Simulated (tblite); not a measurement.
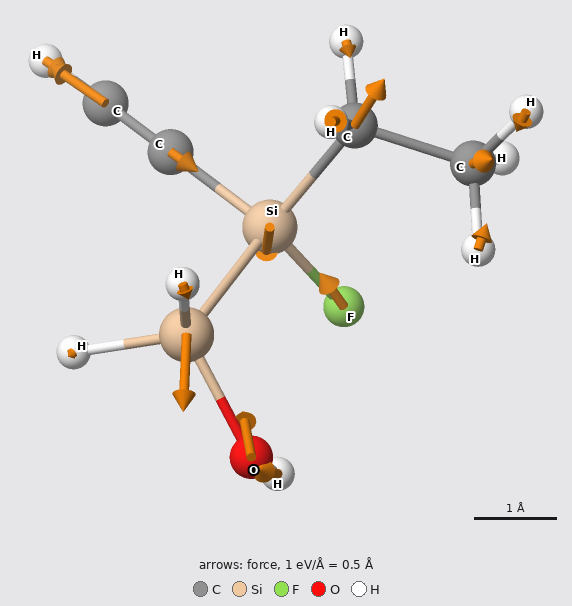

Starting geometry of C4H9FOSi2 with the computed forces as orange arrows. A ball-and-stick model, seen at a tilt.

Computed with tblite 0.8.0, GFN2-xTB geometry optimisation, gas phase. 

Question: Is this structure relaxed? If not, where do the atoms go?

Answer: It isn't relaxed: the largest force vector, on Si atoms, is 2.08 eV/Å. The final displacements have little in common with the starting forces (cosine between the two patterns 0.13). The energy falls by 0.584 eV in 126 geometry steps. The largest moves after the best rigid fit, 1.18 Å, are those of H atoms. Largest moves by element: H 1.18 Å, F 0.50 Å, C 0.46 Å, O 0.27 Å, Si 0.22 Å. Some distances before and after: Si–Si 2.219 → 2.305 Å, O–Si 1.696 → 1.626 Å, C–Si 1.839 → 1.908 Å, F–Si 1.701 → 1.640 Å. Bond angles that change, for instance: Si–O–H 108.9° → 123.0°, O–Si–H 112.5° → 100.3°, F–Si–C 112.4° → 104.9°. Among other motions, groups turn about C–Si by about 50°.

Cost: the GFN2-xTB geometry optimisation behind this (17 atoms in its input) took 1 s of wall time on one thread of Arm Neoverse V1, with a peak memory of 0.17 GiB. The host was shared with other jobs, which can slow a run.
